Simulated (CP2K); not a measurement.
**C3H8S (SMILES CC(C)S) at PM3**

Aim: the vertical electron affinity of C3H8S at PM3, from 2 runs. 

The calculation is run with CP2K 2026.2.

3 further runs of the same task are left out: 1 that didn't finish, 2 set aside as unsound or not needed.

## 1. The structure to begin with

The species is C3H8S (12 atoms), meant as a singlet with charge 0. SMILES: `CC(C)S`. Geometry: relaxed at PBE0-D4/def2-TZVP. This is one conformer, not always the lowest.

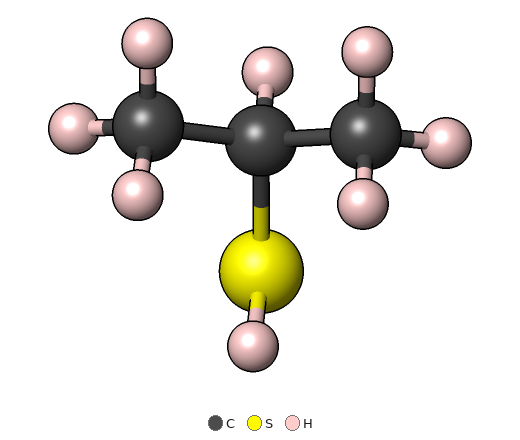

Viewed from a chosen angle; carbon dark grey, sulfur yellow, hydrogen pink.

## 2. Energy and forces at PM3

qs.inp reads:

```
&GLOBAL
 PROJECT_NAME qs
 RUN_TYPE ENERGY_FORCE
 PRINT_LEVEL MEDIUM
&END GLOBAL

&FORCE_EVAL
 METHOD QS
 &DFT
  &QS
   METHOD PM3
   EPS_DEFAULT 1.0E-10
   &SE
    &COULOMB
     CUTOFF [angstrom] 50
     RC_RANGE [angstrom] 0
    &END COULOMB
    &EXCHANGE
     CUTOFF [angstrom] 50
     RC_RANGE [angstrom] 0
    &END EXCHANGE
   &END SE
  &END QS
  &POISSON
   PERIODIC NONE
   POISSON_SOLVER ANALYTIC
  &END POISSON
  &SCF
   SCF_GUESS ATOMIC
   EPS_SCF 1.0E-07
   MAX_SCF 150
   &DIAGONALIZATION
    ALGORITHM STANDARD
   &END DIAGONALIZATION
   &MIXING
    METHOD DIRECT_P_MIXING
    ALPHA 0.4
   &END MIXING
  &END SCF
  &PRINT
   &MOMENTS
    PERIODIC F
    REFERENCE COM
    MAX_MOMENT 1
   &END MOMENTS
   &MO ON
    ENERGIES T
    OCCUPATION_NUMBERS T
    NDIGITS 6
    &EACH
     QS_SCF 0
    &END EACH
    ADD_LAST NUMERIC
   &END MO
   &HIRSHFELD OFF
   &END HIRSHFELD
  &END PRINT
 &END DFT
 &SUBSYS
  &CELL
   ABC 11.2 11.7 11.3
   PERIODIC NONE
  &END CELL
  &COORD
   C     -0.718200     0.903300    -0.645500
   C      0.229200    -0.261600    -0.424100
   C      0.999400    -0.139100     0.877800
   S     -0.623700    -1.866000    -0.560300
   H     -1.246200     0.810700    -1.595000
   H     -1.464100     0.948900     0.153100
   H     -0.167900     1.849300    -0.642300
   H      0.939900    -0.306500    -1.256300
   H      1.569200     0.795200     0.898300
   H      0.314200    -0.130300     1.730200
   H      1.691000    -0.971700     1.009800
   H     -1.445700    -1.687500     0.488200
  &END COORD
  &TOPOLOGY
   &CENTER_COORDINATES
   &END CENTER_COORDINATES
  &END TOPOLOGY
 &END SUBSYS
 &PRINT
  &FORCES ON
  &END FORCES
 &END PRINT
&END FORCE_EVAL
```

Started as:

```sh
$ OMP_NUM_THREADS=1 cp2k.psmp qs.inp > qs.out
```

What it wrote:

```text
CP2K| version string:                                       CP2K version 2026.2
[...]
 GLOBAL| Method name                                                        CP2K
[...]
 GLOBAL| Run type                                                   ENERGY_FORCE
[...]
                             - Atoms:                                         12
[...]
                             - Spherical basis functions:                     24
[...]
 Number of electrons:                                                         26
[...]
     1 P_Mix/Diag. 0.40E+00    0.0     0.74482596       -17.6265678241 -1.76E+01
[...]
    17 DIIS/Diag.  0.63E-07    0.0     0.00000008       -24.4566376369 -6.54E-13
  *** SCF run converged in    17 steps ***
  Core-core repulsion energy [eV]:                           1708.33255072316479
  Core Hamiltonian energy [eV]:                              -980.38710653387670
  Two-electron integral energy [eV]:                        -2786.88879753448009
  Electronic energy [eV]:                                   -2373.83150530111698
  Total energy [eV]:                                         -665.49895457795196
  Atomic reference energy [eV]:                               664.91575939295785
  Heat of formation [kcal/mol]:                               -13.44880152443524
[...]
 SE_DIPOLE| Moment [Debye]         -0.10340612      -1.75990904      -1.08720675
 SE_DIPOLE| Derivative [a.u.]       0.00000000       0.00000000       0.00000000
 ENERGY| Total FORCE_EVAL ( QS ) energy [hartree]            -24.456637636884025
 FORCES| Atomic forces [hartree/bohr]
 FORCES|   Atom     x               y               z               |f|
 FORCES|      1  5.82551304E-03 -3.42516254E-03  6.10834868E-03   9.10935037E-03
 FORCES|      2 -2.22804107E-03  5.86170844E-04  2.80183554E-03   3.62740205E-03
 FORCES|      3 -6.43613112E-03  4.13395941E-03 -4.80592478E-03   9.03384288E-03
 FORCES|      4 -7.72946173E-03 -9.60357079E-04  8.05342320E-03   1.12037712E-02
 FORCES|      5 -2.07720420E-03  6.18171665E-04 -4.22507943E-03   4.74849551E-03
 FORCES|      6 -2.98131658E-03  1.70317160E-03  2.11317935E-03   4.03169555E-03
 FORCES|      7  3.29230474E-04  2.63494520E-03 -6.92994114E-04   2.74437056E-03
 FORCES|      8  9.39229682E-03  1.18177645E-03 -9.77392415E-03   1.36066685E-02
 FORCES|      9  2.03973344E-03  1.51572662E-03  8.55320928E-04   2.68132683E-03
 FORCES|     10 -1.00404197E-03  4.94472510E-04  3.88216413E-03   4.04027248E-03
 FORCES|     11  3.66640768E-03 -2.86477357E-03  8.81067883E-04   4.73558375E-03
 FORCES|     12  1.20301522E-03 -5.61810111E-03 -5.19741725E-03   7.74748034E-03
 FORCES| Sum    -2.35922393E-16  5.65519853E-16  2.35922393E-16
[...]
```

It took 1.1 s on 1 thread of Intel Xeon 6975P-C (Granite Rapids), shared host; peak memory 0.18 GiB.

## 3. The doublet anion

calc.inp reads:

```
&GLOBAL
  PROJECT_NAME calc
  RUN_TYPE ENERGY_FORCE
  PRINT_LEVEL MEDIUM
&END

&FORCE_EVAL
  METHOD Quickstep
  &DFT
    CHARGE -1
    MULTIPLICITY 2
    UKS T
    &QS
      METHOD PM3
      EPS_DEFAULT 1.0E-10
      &SE
        &COULOMB
          CUTOFF [angstrom] 50
          RC_RANGE [angstrom] 0
        &END
        &EXCHANGE
          CUTOFF [angstrom] 50
          RC_RANGE [angstrom] 0
        &END
      &END
    &END
    &POISSON
      PERIODIC NONE
      POISSON_SOLVER ANALYTIC
    &END
    &SCF
      SCF_GUESS ATOMIC
      EPS_SCF 1.0E-07
      MAX_SCF 80
      ADDED_MOS 4
      &DIAGONALIZATION
        ALGORITHM STANDARD
      &END
      &MIXING
        METHOD DIRECT_P_MIXING
        ALPHA 0.4
      &END
    &END
    &PRINT
      &MOMENTS
        PERIODIC F
        REFERENCE COM
        MAX_MOMENT 1
      &END
      &MO ON
        ENERGIES T
        OCCUPATION_NUMBERS T
        NDIGITS 6
        &EACH
          QS_SCF 0
        &END
        ADD_LAST NUMERIC
      &END
      &HIRSHFELD OFF
      &END
    &END
  &END
  &SUBSYS
    &CELL
      ABC 11.2 11.7 11.3
      PERIODIC NONE
    &END
    &COORD
      C     -0.718200     0.903300    -0.645500
      C      0.229200    -0.261600    -0.424100
      C      0.999400    -0.139100     0.877800
      S     -0.623700    -1.866000    -0.560300
      H     -1.246200     0.810700    -1.595000
      H     -1.464100     0.948900     0.153100
      H     -0.167900     1.849300    -0.642300
      H      0.939900    -0.306500    -1.256300
      H      1.569200     0.795200     0.898300
      H      0.314200    -0.130300     1.730200
      H      1.691000    -0.971700     1.009800
      H     -1.445700    -1.687500     0.488200
    &END
    &TOPOLOGY
      &CENTER_COORDINATES
      &END
    &END
  &END
  &PRINT
    &FORCES ON
    &END
  &END
&END
```

Started as:

```sh
$ OMP_NUM_THREADS=1 cp2k.psmp -i calc.inp -o calc.out
```

What it wrote:

```text
CP2K| version string:                                       CP2K version 2026.2
[...]
 GLOBAL| Method name                                                        CP2K
[...]
 GLOBAL| Run type                                                   ENERGY_FORCE
[...]
                             - Atoms:                                         12
[...]
                             - Spherical basis functions:                     24
[...]
 Number of electrons:                                                         14
[...]
     1 P_Mix/Diag. 0.40E+00    0.0     0.37346096       -17.8044883450 -1.78E+01
[...]
    36 DIIS/Diag.  0.59E-07    0.0     0.00000010       -24.4538818610 -9.95E-14
  *** SCF run converged in    36 steps ***
  Core-core repulsion energy [eV]:                           1708.33255072316479
  Core Hamiltonian energy [eV]:                             -1006.87427330912442
  Two-electron integral energy [eV]:                        -2733.76448703505230
  Electronic energy [eV]:                                   -2373.75651682665057
  Total energy [eV]:                                         -665.42396610348578
  Atomic reference energy [eV]:                               664.91575939295785
  Heat of formation [kcal/mol]:                               -11.71952608515848
[...]
 SE_DIPOLE| Moment [Debye]         -0.53974705      -2.99319814      -1.43909128
 SE_DIPOLE| Derivative [a.u.]       0.00000000       0.00000000       0.00000000
 ENERGY| Total FORCE_EVAL ( QS ) energy [hartree]            -24.453881861034517
 FORCES| Atomic forces [hartree/bohr]
 FORCES|   Atom     x               y               z               |f|
 FORCES|      1  1.26103359E-02 -8.04942564E-03  7.14395107E-03   1.65785965E-02
 FORCES|      2  7.91208770E-03  1.79893995E-02  3.28347979E-03   1.99248806E-02
 FORCES|      3 -9.40833999E-03  5.42772213E-03 -1.24247294E-02   1.65030582E-02
 FORCES|      4 -1.85356497E-02 -1.58344902E-02  1.00577010E-02   2.63715517E-02
 FORCES|      5 -1.68115574E-03  3.75259415E-04 -3.41965088E-03   3.82898372E-03
 FORCES|      6 -2.83961797E-03  1.54480146E-03  1.79326692E-03   3.69670773E-03
 FORCES|      7 -6.83192255E-04  6.52460755E-03 -9.83143832E-04   6.63353805E-03
 FORCES|      8  8.36766198E-03  2.42683146E-03 -7.76654510E-03   1.16716109E-02
 FORCES|      9  4.39850141E-03  3.36315674E-03  3.55441410E-03   6.57962746E-03
 FORCES|     10 -8.19884643E-04  3.10450714E-04  3.59999828E-03   3.70520959E-03
 FORCES|     11  2.89539471E-03 -2.39941297E-03  6.51044665E-04   3.81632707E-03
 FORCES|     12 -2.21614139E-03 -1.16789002E-02 -5.48978656E-03   1.30937294E-02
 FORCES| Sum    -2.77555756E-17 -1.09634524E-15  4.99600361E-16
[...]
```

It took 1 s on 1 thread of Intel Xeon 6975P-C (Granite Rapids), shared host; peak memory 0.18 GiB.

## 4. Outcome

Level: PM3.

| quantity | value |
| --- | --- |
| singlet C3H8S: total energy | -24.45664 Eh |
| singlet C3H8S: dipole moment | 2.07 D |
| singlet C3H8S: HOMO energy | -9.28 eV |
| singlet C3H8S: heat of formation at this unrelaxed shape | -13.4 kcal/mol |
| singlet C3H8S: largest force on an atom | 0.700 eV/Å |
| doublet anion: total energy | -24.45388 Eh |
| doublet anion: HOMO energy (highest over α and β) | -0.28 eV |
| doublet anion: LUMO energy (lowest over α and β) | 7.47 eV |
| doublet anion: heat of formation at this unrelaxed shape | -11.7 kcal/mol |
| doublet anion: largest force on an atom | 1.356 eV/Å |
| vertical electron affinity (to the doublet anion) | -0.075 eV |

What this shows: The anion lies 0.07 eV (1.7 kcal/mol) above the neutral: the electron isn't bound at this level. The largest force (singlet C3H8S) is 0.70 eV/Å: the shape isn't a stationary point for this species at this level.
